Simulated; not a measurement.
## Scatterers in a linear Ni chain

Which defect blocks the current most, and in which spin?

Method: DFT PBE, plane waves, PAW; relaxation of a chain's period, in the first sound run; inputs show where later runs differ.

**1. The structure**

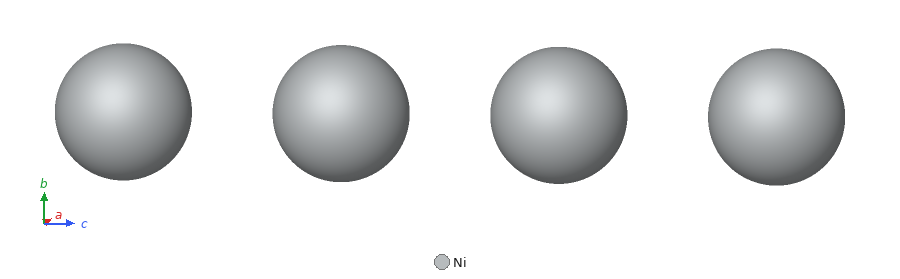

The starting structure, seen from the side, with the c axis across the page (nickel light grey). 1×1×3 cells are drawn. Some periodic images of atoms are drawn too.

The cell holds 1 atom: 1 Ni. Its edges and angles: a = 7.500 Å, b = 7.500 Å, c = 2.306 Å, α = 90.0°, β = 90.0°, γ = 90.0°. Vacuum lies along a and b. The structure's axis is c.

**2. Relaxation of atoms and period**

Band widths follow the bond lengths, so the chain is relaxed first. The atoms and the third cell vector are free; the box across stays fixed as vacuum. Moments are seeded so that a magnetic state can form if it lies lower. A Fermi-Dirac smearing is set since the result may be a metal. The pressure printed is a third of the stress's trace over the whole box, vacuum included; only the stress along the axis is relaxed.

File input.yaml:

```yaml
crystal:
  lattice:
    - [7.5, 0.0, 0.0]
    - [0.0, 7.5, 0.0]
    - [0.0, 0.0, 2.3064]
  atoms:
    - { symbol: Ni, position: [0.5, 0.5, 0.0], spin: 1.0 }
magnetization:
  spin_polarized: true
kpoints:
  mp_grid: { grid: [1, 1, 35] }
scf:
  occupations: { method: fermi_dirac, width: 0.05 }
hamiltonian:
  xc: pbe
relax:
  cell: { fix: [a, b, alpha, beta, gamma] }
  max_steps: 60
```

The run is started by

```
$ dft run input.yaml --threads 4 --pin off --max-ram 8192MiB --backend cpu --events-out ev --progress --plain --runs-dir out
```

Numbers of over 12 decimals in the logs are rounded to 6 here.

The program printed:

```text
Engine: dft, aarch64-unknown-linux-gnu
Pseudopotentials: kind: paw
Pseudopotential: Ni, paw, valence charge 18, recommended cutoff 420 eV (normal), Ni.paw
Functional definition: PBE
  parameter kappa = 0.804
  parameter beta = 0.066725
  exchange = pbe_x(kappa = kappa, mu = beta*pi^2/3)
  correlation = pbe_c(beta = beta)
Crystal: 1 atoms, lattice volume = 129.735 Å³
Basis set: ecut = 420 eV, 2527 PW (Γ), exchange–correlation on 108×108×32 points (8 copies of the dense FFT grid, shifted against one another)
Bands: 14, of which v1, the nominal top of the filled ones, is band 9 counted from 1 (8 counted from 0)
Symmetry: 16 space group operations
Space group: P4/mmm (ITA 123), of the structure as read, at distance tolerance 5.1e-5 Å
Magnetic group: BNS 123.339 (UNI 999), of the structure as read, at distance tolerance 5.1e-5 Å
k-points: 18 of 35
Non-local potential: Ni, projectors of the file, l = 0: 3, l = 1: 2, l = 2: 3, l = 3: 1
PAW form: soft (Blöchl's): semilocal exchange-correlation on the pseudo side does not see the compensation charge
PAW one-centre angular grid: Ni, 590 points (default); XC on 64 Gauss nodes
Initial density: superposition of atomic densities (neutral atoms: chi_scale 0, normalization atom)
Starting moments: Σ|m| = 1 μB on 1 of 1 site
Initial wavefunctions: pseudopotential atomic-orbital guess
Functional: x = pbe(κ = 0.804, μ = 0.219515), c = pbe(β = 0.066725)
SCF iter   1: F=—  HF=-5835.688371 eV  |F-HF|=—  |Δ(HF+E_count)|=         —  Δρ=3.26e-2 (↑3.26e-2 ↓1.11e-2)  dr2=1.77e0  dr2_m=1.90e-1  M=1.238 μB ∫|m|=1.242 μB  β_m=0.30  ethr=3.10e-3  ⟨swp⟩=5.3  Hψ=2947  notcnv=0
Mixer restart at iter 1: flushing history
preconditioner: auto → LDOS  [metal: Δε(μ)=0.020 eV  Ē_g=6.635 eV  σ=0.050 eV  W_gap=0.10  n_scr=20 (ndim 8)  ℏωp=10.3 eV  f_vac=0.709  D(μ)=5.74/eV (n_scr^D=38)]
spin=Collinear: LDOS preconditioning applied to the charge; magnetization (m = ρ↑ − ρ↓) channel mixes plain (no charge-response kernel on spin).
SCF iter   2: F=—  HF=-5836.140544 eV  |F-HF|=—  |Δ(HF+E_count)|=   4.52e-1  Δρ=1.87e-2 (↑1.87e-2 ↓7.13e-3)  dr2=4.54e-1  dr2_m=1.37e-1  M=1.289 μB ∫|m|=1.296 μB  β_m=0.49  ethr=3.10e-3  ⟨swp⟩=2.3  Hψ=1143  notcnv=0  defer=8
SCF iter   3: F=—  HF=-5836.739192 eV  |F-HF|=—  |Δ(HF+E_count)|=   5.99e-1  Δρ=4.94e-3 (↑4.94e-3 ↓4.02e-3)  dr2=8.00e-2  dr2_m=4.51e-3  M=1.225 μB ∫|m|=1.256 μB  β_m=0.57  ethr=2.52e-3  ⟨swp⟩=2.9  Hψ=955  notcnv=0  defer=8
SCF iter   4: F=—  HF=-5836.880120 eV  |F-HF|=—  |Δ(HF+E_count)|=         —  Δρ=3.13e-3 (↑1.47e-3 ↓3.13e-3)  dr2=3.61e-3  dr2_m=5.74e-3  M=1.199 μB ∫|m|=1.233 μB  β_m=0.57  ethr=4.44e-4  ⟨swp⟩=2.7  Hψ=1026  notcnv=0  defer=8
Mixer restart at iter 4: flushing history
SCF iter   5: F=—  HF=-5836.892268 eV  |F-HF|=—  |Δ(HF+E_count)|=   1.21e-2  Δρ=1.80e-3 (↑1.15e-3 ↓1.80e-3)  dr2=7.09e-4  dr2_m=2.21e-3  M=1.196 μB ∫|m|=1.228 μB  β_m=0.79  ethr=2.01e-5  ⟨swp⟩=2.0  Hψ=947  notcnv=0  defer=8
SCF iter   6: F=—  HF=-5836.898437 eV  |F-HF|=—  |Δ(HF+E_count)|=   6.17e-3  Δρ=1.75e-3 (↑3.81e-4 ↓1.75e-3)  dr2=2.27e-3  dr2_m=7.51e-4  M=1.180 μB ∫|m|=1.210 μB  β_m=0.83  ethr=3.94e-6  ⟨swp⟩=2.0  Hψ=1027  notcnv=0  defer=10
SCF iter   7: F=—  HF=-5836.898624 eV  |F-HF|=—  |Δ(HF+E_count)|=   1.86e-4  Δρ=1.35e-3 (↑7.71e-5 ↓1.35e-3)  dr2=2.94e-4  dr2_m=5.58e-4  M=1.183 μB ∫|m|=1.212 μB  β_m=0.68  ethr=3.94e-6  ⟨swp⟩=2.1  Hψ=945  notcnv=0  defer=10
SCF iter   8: F=-5836.903317 eV  HF=-5836.901741 eV  |F-HF|=1.58e-3  |Δ(HF+E_count)|=   3.12e-3  Δρ=2.24e-3 (↑1.26e-4 ↓2.24e-3)  dr2=7.57e-4  dr2_m=1.55e-3  M=1.185 μB ∫|m|=1.214 μB  β_m=0.35  ethr=1.63e-6  ⟨swp⟩=2.0  Hψ=934  notcnv=0  defer=10
SCF iter   9: F=-5836.906213 eV  HF=-5836.905033 eV  |F-HF|=1.18e-3  |Δ(HF+E_count)|=   3.29e-3  Δρ=1.93e-3 (↑6.21e-5 ↓1.93e-3)  dr2=5.96e-4  dr2_m=1.16e-3  M=1.187 μB ∫|m|=1.218 μB  β_m=0.96  ethr=1.63e-6  ⟨swp⟩=2.0  Hψ=900  notcnv=0  defer=10
SCF iter  10: F=-5836.899981 eV  HF=-5836.899146 eV  |F-HF|=8.35e-4  |Δ(HF+E_count)|=   5.89e-3  Δρ=1.64e-3 (↑8.97e-5 ↓1.64e-3)  dr2=4.29e-4  dr2_m=8.05e-4  M=1.184 μB ∫|m|=1.213 μB  β_m=0.96  ethr=1.63e-6  ⟨swp⟩=2.0  Hψ=1078  notcnv=0  defer=10  recentre
SCF iter  11: F=-5836.907559 eV  HF=-5836.907537 eV  |F-HF|=2.13e-5  |Δ(HF+E_count)|=   8.39e-3  Δρ=3.52e-4 (↑3.79e-5 ↓3.52e-4)  dr2=3.39e-5  dr2_m=3.58e-5  M=1.192 μB ∫|m|=1.225 μB  β_m=0.97  ethr=1.63e-6  ⟨swp⟩=2.4  Hψ=1048  notcnv=0  defer=10
SCF iter  12: F=-5836.907084 eV  HF=-5836.906352 eV  |F-HF|=7.32e-4  |Δ(HF+E_count)|=   1.19e-3  Δρ=1.56e-3 (↑9.65e-6 ↓1.56e-3)  dr2=3.76e-4  dr2_m=7.25e-4  M=1.189 μB ∫|m|=1.221 μB  β_m=0.97  ethr=1.88e-7  ⟨swp⟩=2.5  Hψ=1219  notcnv=0  defer=10  recentre
SCF iter  13: F=-5836.905408 eV  HF=-5836.899144 eV  |F-HF|=6.26e-3  |Δ(HF+E_count)|=   7.21e-3  Δρ=4.53e-3 (↑4.09e-5 ↓4.53e-3)  dr2=3.18e-3  dr2_m=6.16e-3  M=1.196 μB ∫|m|=1.233 μB  β_m=0.97  ethr=1.88e-7  ⟨swp⟩=3.1  Hψ=1264  notcnv=0  defer=10  recentre
SCF iter  14: F=-5836.907573 eV  HF=-5836.907566 eV  |F-HF|=6.85e-6  |Δ(HF+E_count)|=   8.42e-3  Δρ=1.98e-4 (↑6.12e-6 ↓1.98e-4)  dr2=5.99e-6  dr2_m=1.19e-5  M=1.191 μB ∫|m|=1.224 μB  β_m=0.76  ethr=1.88e-7  ⟨swp⟩=3.0  Hψ=1457  notcnv=0  defer=10
SCF iter  15: F=-5836.907576 eV  HF=-5836.907575 eV  |F-HF|=9.78e-7  |Δ(HF+E_count)|=   8.83e-6  Δρ=5.81e-5 (↑1.71e-6 ↓5.81e-5)  dr2=6.05e-7  dr2_m=1.04e-6  M=1.192 μB ∫|m|=1.224 μB  β_m=0.87  ethr=3.33e-8  ⟨swp⟩=2.7  Hψ=831  notcnv=0  defer=10
SCF iter  16: F=-5836.907576 eV  HF=-5836.907576 eV  |F-HF|=1.38e-7  |Δ(HF+E_count)|=   9.60e-7  Δρ=2.28e-5 (↑1.29e-6 ↓2.28e-5)  dr2=9.28e-8  dr2_m=1.53e-7  M=1.192 μB ∫|m|=1.224 μB  β_m=0.94  ethr=3.36e-9  ⟨swp⟩=1.8  Hψ=547  notcnv=0  defer=10
SCF iter  17: F=-5836.907576 eV  HF=-5836.907576 eV  |F-HF|=1.63e-8  |Δ(HF+E_count)|=   1.90e-7  Δρ=7.65e-6 (↑8.08e-7 ↓7.65e-6)  dr2=1.13e-8  dr2_m=1.74e-8  M=1.192 μB ∫|m|=1.224 μB  β_m=0.74  ethr=5.16e-10  ⟨swp⟩=2.8  Hψ=858  notcnv=0  defer=10
SCF iter  18: F=-5836.907576 eV  HF=-5836.907576 eV  |F-HF|=2.39e-9  |Δ(HF+E_count)|=   3.04e-8  Δρ=4.82e-6 (↑3.28e-7 ↓4.82e-6)  dr2=5.19e-9  dr2_m=7.23e-9  M=1.192 μB ∫|m|=1.224 μB  ethr=6.28e-11  ⟨swp⟩=1.7  Hψ=1616  notcnv=0
at 2 of the mixer's solves, the last at iteration 8, it left a direction of its history that read negative out of its fit and stepped the other way along it
SCF 1 converged in 18 iterations: F = -5836.907576 eV  dr2 = 5.19e-9
  greatest PAW one-centre occupation: 1.002 electrons in one spin orbital (limit 2), on the Ni atom at site 0 (counted from 0), in its partial waves of l = 1
[...]
SCF iter   6: F=—  HF=-5836.955575 eV  |F-HF|=—  |Δ(HF+E_count)|=   1.52e-5  Δρ=1.22e-4 (↑4.17e-5 ↓1.22e-4)  dr2=1.73e-5  dr2_m=2.68e-6  M=1.141 μB ∫|m|=1.182 μB  β_m=0.80  ethr=7.10e-8  ⟨swp⟩=2.1  Hψ=646  notcnv=0
SCF iter   7: F=—  HF=-5836.955578 eV  |F-HF|=—  |Δ(HF+E_count)|=   2.42e-6  Δρ=3.24e-5 (↑1.01e-5 ↓3.24e-5)  dr2=9.85e-7  dr2_m=2.23e-7  M=1.140 μB ∫|m|=1.182 μB  β_m=0.80  ethr=7.10e-8  ⟨swp⟩=2.1  Hψ=690  notcnv=0
SCF iter   8: F=—  HF=-5836.955578 eV  |F-HF|=—  |Δ(HF+E_count)|=   2.79e-7  Δρ=4.77e-6 (↑2.41e-6 ↓4.77e-6)  dr2=8.00e-9  dr2_m=8.61e-9  M=1.140 μB ∫|m|=1.182 μB  β_m=0.90  ethr=5.47e-9  ⟨swp⟩=2.9  Hψ=993  notcnv=0
SCF iter   9: F=-5836.955578 eV  HF=-5836.955578 eV  |F-HF|=9.84e-10  |Δ(HF+E_count)|=   9.71e-9  Δρ=1.32e-6 (↑3.63e-7 ↓1.32e-6)  dr2=1.58e-9  dr2_m=5.57e-10  M=1.140 μB ∫|m|=1.182 μB  ethr=4.44e-11  ⟨swp⟩=2.8  Hψ=1894  notcnv=0
SCF 3 converged in 9 iterations: F = -5836.955578 eV  dr2 = 1.58e-9
relax step   3: F+E_penalty+E_count = -5836.95557788 eV  Δ(F+E_penalty+E_count) = -2.090e-2 eV  max|allowed force component| = 0.000e0 eV/Å  Δτ_max = 0.0000 Å  P = +0.158 GPa  Ω = 120.984 Å³  energy of the carried Pulay correction = +4.844e-4 eV  fix = [a, b, alpha, beta, gamma]  reactions: a -0.119, b -0.119 GPa  (9 SCF iters, dr2 threshold 1.00e-7 eV, accepted)
[...]
relax step   4: F+E_penalty+E_count = -5836.95913545 eV  Δ(F+E_penalty+E_count) = -3.558e-3 eV  max|allowed force component| = 0.000e0 eV/Å  Δτ_max = 0.0000 Å  P = -0.072 GPa  Ω = 122.615 Å³  energy of the carried Pulay correction = +3.928e-4 eV  fix = [a, b, alpha, beta, gamma]  reactions: a -0.119, b -0.119 GPa  (8 SCF iters, dr2 threshold 1.00e-7 eV, accepted)
Basis set: ecut = 420 eV, 2431 PW (Γ), exchange–correlation on 108×108×30 points (8 copies of the dense FFT grid, shifted against one another)
Initial wavefunctions: pseudopotential atomic-orbital guess (no wavefunctions were taken with the density)
iter 1 solved again at ethr=1.67e-7 eV; its pass at ethr=3.10e-3 eV (dr2=3.01e-5 eV) is discarded
SCF iter   1: F=—  HF=-5836.958609 eV  |F-HF|=—  |Δ(HF+E_count)|=         —  Δρ=1.02e-4 (↑3.48e-5 ↓1.02e-4)  dr2=1.23e-5  dr2_m=1.92e-6  M=1.158 μB ∫|m|=1.195 μB  β_m=0.65  ethr=1.67e-7  ⟨swp⟩=3.0  Hψ=4265  notcnv=0
preconditioner: auto → LDOS  [metal: Δε(μ)=0.048 eV  Ē_g=6.867 eV  σ=0.050 eV  W_gap=0.24  n_scr=8 (ndim 8)  ℏωp=10.6 eV  f_vac=0.740  D(μ)=2.55/eV (n_scr^D=20)]
spin=Collinear: LDOS preconditioning applied to the charge; magnetization (m = ρ↑ − ρ↓) channel mixes plain (no charge-response kernel on spin).
SCF iter   2: F=—  HF=-5836.958607 eV  |F-HF|=—  |Δ(HF+E_count)|=   1.73e-6  Δρ=5.09e-5 (↑5.09e-5 ↓4.53e-5)  dr2=8.20e-6  dr2_m=1.60e-8  M=1.157 μB ∫|m|=1.194 μB  β_m=0.57  ethr=6.83e-8  ⟨swp⟩=2.1  Hψ=806  notcnv=0
SCF iter   3: F=—  HF=-5836.958605 eV  |F-HF|=—  |Δ(HF+E_count)|=   2.05e-6  Δρ=3.28e-5 (↑1.74e-5 ↓3.28e-5)  dr2=5.34e-7  dr2_m=5.36e-7  M=1.157 μB ∫|m|=1.194 μB  β_m=0.57  ethr=4.56e-8  ⟨swp⟩=2.3  Hψ=656  notcnv=0
SCF iter   4: F=—  HF=-5836.958606 eV  |F-HF|=—  |Δ(HF+E_count)|=   7.76e-7  Δρ=2.31e-5 (↑2.31e-5 ↓7.49e-6)  dr2=7.65e-7  dr2_m=1.06e-7  M=1.157 μB ∫|m|=1.194 μB  β_m=0.60  ethr=2.97e-9  ⟨swp⟩=2.0  Hψ=899  notcnv=0
SCF iter   5: F=—  HF=-5836.958606 eV  |F-HF|=—  |Δ(HF+E_count)|=   5.07e-7  Δρ=1.19e-5 (↑1.19e-5 ↓4.55e-6)  dr2=2.09e-7  dr2_m=3.01e-8  M=1.157 μB ∫|m|=1.194 μB  β_m=0.80  ethr=2.97e-9  ⟨swp⟩=1.7  Hψ=584  notcnv=0
SCF iter   6: F=—  HF=-5836.958606 eV  |F-HF|=—  |Δ(HF+E_count)|=   1.37e-8  Δρ=3.72e-6 (↑3.72e-6 ↓1.45e-6)  dr2=2.28e-8  dr2_m=2.17e-9  M=1.157 μB ∫|m|=1.194 μB  β_m=0.59  ethr=1.16e-9  ⟨swp⟩=1.6  Hψ=547  notcnv=0
SCF iter   7: F=—  HF=-5836.958606 eV  |F-HF|=—  |Δ(HF+E_count)|=   2.01e-8  Δρ=5.17e-7 (↑3.41e-7 ↓5.17e-7)  dr2=4.07e-10  dr2_m=6.24e-11  M=1.157 μB ∫|m|=1.194 μB  β_m=0.79  ethr=1.27e-10  ⟨swp⟩=2.1  Hψ=625  notcnv=0
SCF iter   8: F=—  HF=-5836.958606 eV  |F-HF|=—  |Δ(HF+E_count)|=   1.61e-8  Δρ=2.00e-7 (↑2.00e-7 ↓1.32e-7)  dr2=5.63e-11  dr2_m=8.93e-12  M=1.157 μB ∫|m|=1.194 μB  β_m=0.70  ethr=2.26e-12  ⟨swp⟩=2.1  Hψ=701  notcnv=0
SCF iter   9: F=—  HF=-5836.958606 eV  |F-HF|=—  |Δ(HF+E_count)|=  8.19e-12  Δρ=1.09e-7 (↑2.82e-8 ↓1.09e-7)  dr2=2.47e-12  dr2_m=4.14e-12  M=1.157 μB ∫|m|=1.194 μB  β_m=0.85  ethr=1.00e-12  ⟨swp⟩=1.6  Hψ=525  notcnv=0
SCF iter  10: F=—  HF=-5836.958606 eV  |F-HF|=—  |Δ(HF+E_count)|=  7.28e-12  Δρ=6.10e-8 (↑1.39e-8 ↓6.10e-8)  dr2=7.49e-13  dr2_m=1.36e-12  M=1.157 μB ∫|m|=1.194 μB  β_m=0.93  ethr=1.00e-12  ⟨swp⟩=1.2  Hψ=510  notcnv=0
SCF iter  11: F=-5836.958606 eV  HF=-5836.958606 eV  |F-HF|=1.82e-12  |Δ(HF+E_count)|=  7.28e-12  Δρ=1.07e-7 (↑1.60e-8 ↓1.07e-7)  dr2=7.05e-12  dr2_m=3.36e-12  M=1.157 μB ∫|m|=1.194 μB  ethr=1.00e-12  ⟨swp⟩=3.6  Hψ=1844  notcnv=0
SCF 5 converged in 11 iterations: F = -5836.958606 eV  dr2 = 7.05e-12
relax step   5: F+E_penalty+E_count = -5836.95860603 eV  Δ(F+E_penalty+E_count) = +5.294e-4 eV  max|allowed force component| = 0.000e0 eV/Å  Δτ_max = 0.0000 Å  P = -0.070 GPa  Ω = 122.615 Å³  fix = [a, b, alpha, beta, gamma]  reactions: a -0.117, b -0.117 GPa  stress off target by 2.52e-2 GPa on what of the cell is left free  SCF on the basis re-selected at this cell (its energy is not comparable with the rows above)  (11 SCF iters)
basis re-selected at this cell: Δ(F+E_penalty+E_count) = +5.294e-4 eV, ΔP = +0.002 GPa vs the last step (what re-selecting the basis moved, of the pressure what is left beyond the Pulay correction that the steps carried, after the strain that the cell walked since its last selection, with what the two solves' SCF thresholds leave and, on support functions, any second-order correction that the steps lacked; it is no measure of the basis error at this ecutwfc). The dense FFT grid was sized anew with the basis: this SCF ran on 54×54×15 points, the steps before it on 54×54×16, so part of this shift can come from that change (see relax.cell in the input reference). [rest of the remark cut]
SCF converged after 11 iterations
Magnetization: 1.1566 μB (9.5783 up, 8.4217 down)
Absolute magnetization: 1.1937 μB (∫|ρ↑−ρ↓|, with the PAW one-centre terms)
Spin contamination: 0.0077 ħ² per cell (⟨S²⟩ above its minimum at these occupations)
Per-site moments (μB) at R_I (Å): [(1.111399, 0.899180)]
Free energy (F): -5836.958606 eV
Harris-Foulkes:  -5836.958606 eV  (|F-HF|=1.82e-12)
Internal energy: -5836.936977 eV  (E = F + TS)
E sigma→0 (E₀):  -5836.947791 eV
Entropy (-TS):   -0.021629 eV (-21.629 meV/atom)
Fermi energy:    -2.877176 eV
--- Per-component energies (eV) ---
  E_band       = -649.893661
  E_kinetic    = 280.133497
  E_local      = -8338.552808  (includes V_loc(G=0)·N_el)
  E_nonlocal   = 644.447618
  E_hartree    = 3702.675975
  E_xc         = -80.639743
  E_vxc        = -103.546106  (∫ρ·V_xc dr)
  E_paw        = -1636.616103  (= ΣΔE_a)
  E_vpaw       = -537.728600  (= ΣTr[D̂ρ^β])
  E_aug_tail   = 0.000532  (compensation charges beyond the density's cutoff)
  E_ewald      = -408.385944
  E_smearing   = -0.021629  (= −TS)
  E_closure    = 0.000000  (closes the sum)
  Σ components = -5836.958606   (vs F -5836.958606, Δ=0.00e0)
--- Forces (eV/Å), atoms counted from 1 ---
  atom   1  Ni     0.00000000     0.00000000     0.00000000
  max |Σ_I F_I| component: 1.77e-28 eV/Å
--- Stress (GPa, compression-positive) ---
       -0.117445       0.000000       0.000000
        0.000000      -0.117445       0.000000
        0.000000       0.000000       0.025201
  P = ⅓ Tr σ = -0.0699 GPa (-0.699 kbar)
--- Relaxed structure (4 steps of the walk, 4 accepted, 1 SCFs on fresh bases) ---
  F+E_penalty+E_count = -5836.95860603 eV   max|allowed force component| = 0.000e0 eV/Å   (the final SCF, on the basis selected at the relaxed cell)
  cell:  # Å, volume = 122.6154 Å³
    - [7.5, 0.0, 0.0]
    - [0.0, 7.5, 0.0]
    - [0.0, 0.0, 2.179829]
  atoms:
    - { symbol: Ni, position: [0.5, 0.5, 0.0] }
```

Wall time 7.6 s (4 threads of Arm Neoverse V1, shared host); peak memory 0.41 GiB.

Relaxation path:

```csv
step,energy less that of the first step (eV),largest force component (eV/Å),pressure (GPa),volume (Å³)
1,0.0000,0.0000,-0.78,129.73
2,-0.0271,0.0000,-0.60,127.39
3,-0.0480,0.0000,0.16,120.98
4,-0.0516,0.0000,-0.07,122.62
5*,-0.0510,0.0000,-0.07,122.62
```

Relaxation steps marked * repeat the geometry before them on a plane-wave basis chosen anew for their cell, so energy and pressure can jump there.

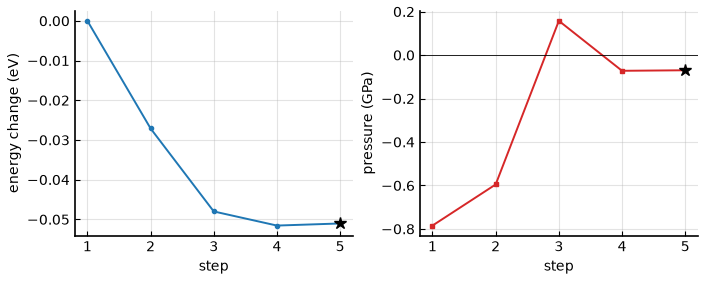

Energy and pressure along the relaxation. Stars mark steps on a basis chosen anew.

```csv
cell as run,before,after,change
c (Å),2.306,2.180,-5.5 %
```

Final coordinates:

```xyz
1
Lattice="7.5000 0.0000 0.0000 0.0000 7.5000 0.0000 0.0000 0.0000 2.1798" Properties=species:S:1:pos:R:3
Ni    3.7500    3.7500    0.0000
```

Numbers from this step:

* energy at zero smearing: -5836.9478 eV
* total moment: 1.157 μB
* absolute moment: 1.194 μB
* cell length along the wire: 2.180 Å

Site moment by atom:

```csv
atom,site moment (μB)
Ni1,1.11
```

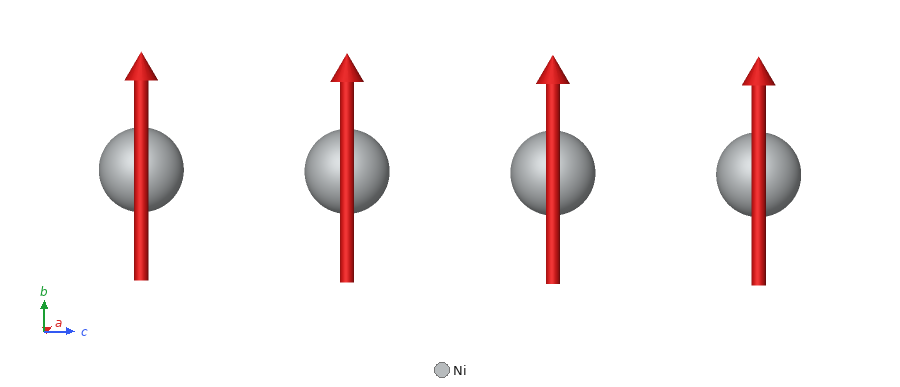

Site moment as arrows, the longest 1.11 μB. Up and down stand for the sign. Arrows give size and sign along the axis of quantisation, drawn up and down the page. 1×1×3 cells are drawn. Some periodic images of atoms are drawn too.

The cell's length comes to 2.180 Å with an absolute moment of 1.19 μB a cell.

[end of part 1 of 7]

[Logs are printed without paths, hosts, clocks, repeated set-up lines and the standing remarks that a program may print on its own settings, such as how far it seeks lower states.]

[Hosts, paths, dates, database ids (printed as entryN), source tags and the programs' standing remarks are cut or masked in the printed files.]
